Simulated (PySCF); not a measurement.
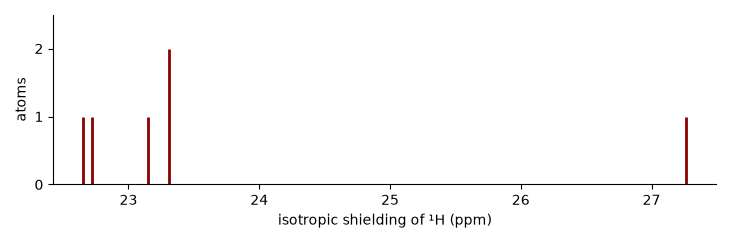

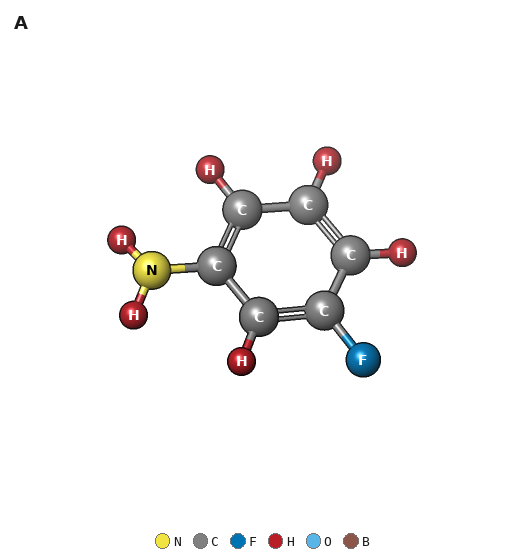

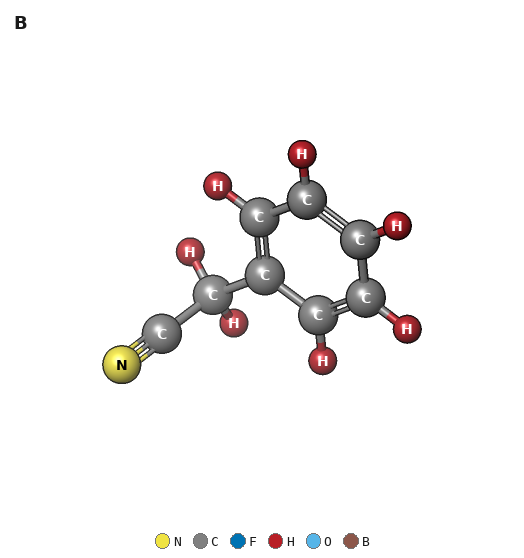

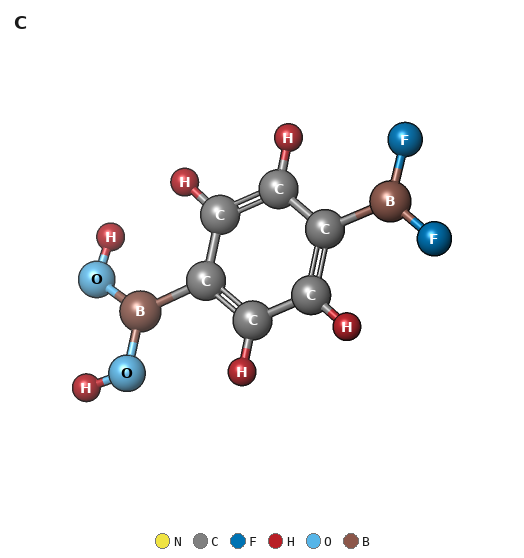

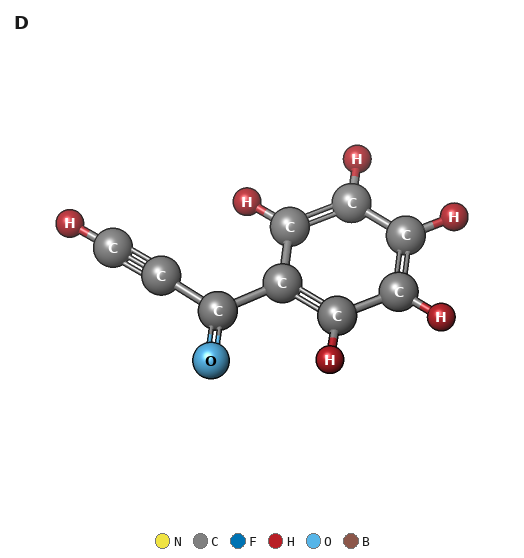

The sticks are computed shieldings of one of the molecules, for one fixed geometry (PBE0-D3(BJ)/def2-SVP) with near-equal lines merged to their mean. Low shielding means a high chemical shift. Method: GIAO PBE0/pcSseg-1 NMR shielding, non-relativistic, IEF-PCM water (PySCF 2.14.0).

**Which molecule gives this pattern?**

D, `C#CC(=O)c1ccccc1`. Its 6 H atoms give lines at 22.65, 22.72, 23.15, 23.31 (2 atoms), 27.27 ppm.

Run times: 4 timed runs behind this (PBE0/pcSseg-1 NMR shielding; inputs of 14 to 18 atoms) needed 26 to 67 s of wall time each, on one thread (processor not recorded).
